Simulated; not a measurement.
# 2H-TiI₂ bilayer, 2H (AA') from above and from the side

2H-TiI₂ bilayer, 2H (AA'); a = 3.696 Å in the plane. This is the relaxed structure, by PBE with D3(BJ) dispersion.

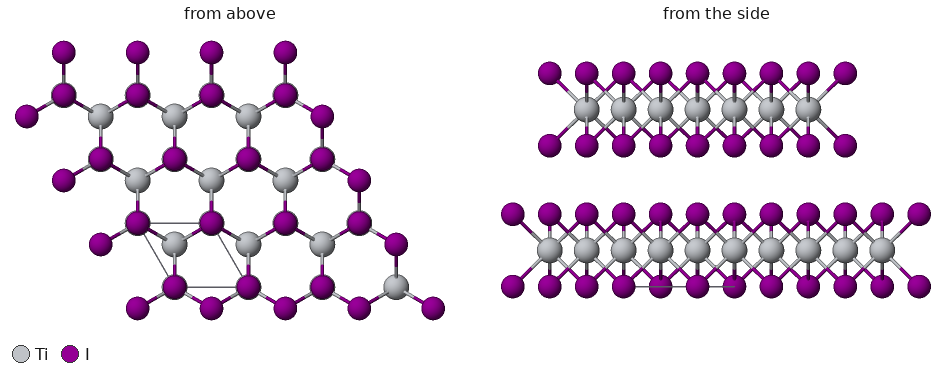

Two layers lie on one another. The gap between them, from the highest nuclei of one to the lowest of the next, measures 3.43 Å, and no bonds cross it. The closest atoms on its two sides are 4.04 Å apart. Each Ti has six I neighbours, 2.80 Å away, at the corners of a trigonal prism. Seen from above, the lower neighbours of Ti hide right under the upper ones, as in any trigonal prism that stands upright.

Cost of the run (cell relaxation, PBE-D3(BJ), TiI2, 6 atoms, k-mesh 12×12×1, cutoff 420 eV): 69 s of wall time on 4 threads of Intel Xeon Platinum 8488C (Sapphire Rapids), shared host.
